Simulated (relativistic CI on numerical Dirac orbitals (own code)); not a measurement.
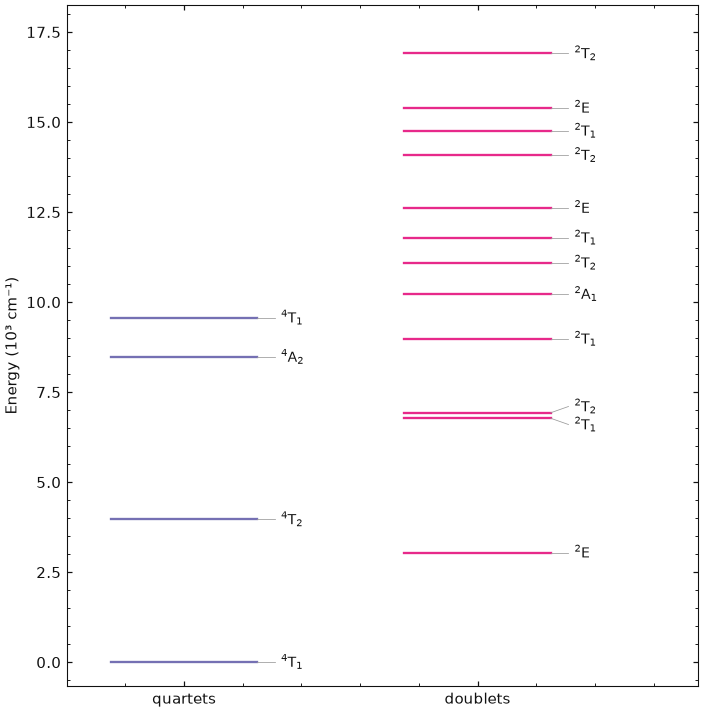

Terms of d⁷ with B = 410 and C = 1,540 cm⁻¹ in a field of Oh symmetry with 10Dq = 4,510 cm⁻¹. Parametric ligand-field model of a d shell (Racah B and C, crystal field, no spin-orbit coupling), computed by exact diagonalisation.

Give the ground term and the d–d bands.

Answer. The ground term is ⁴T₁, high spin, with 2.1 electrons in the e pair. Lowest spin-allowed bands: ⁴T₂ at 3,960 cm⁻¹, ⁴A₂ at 8,470 cm⁻¹ and ⁴T₁ at 9,560 cm⁻¹. Lowest spin-forbidden terms: ²E at 3,040 cm⁻¹ and ²T₁ at 6,770 cm⁻¹.
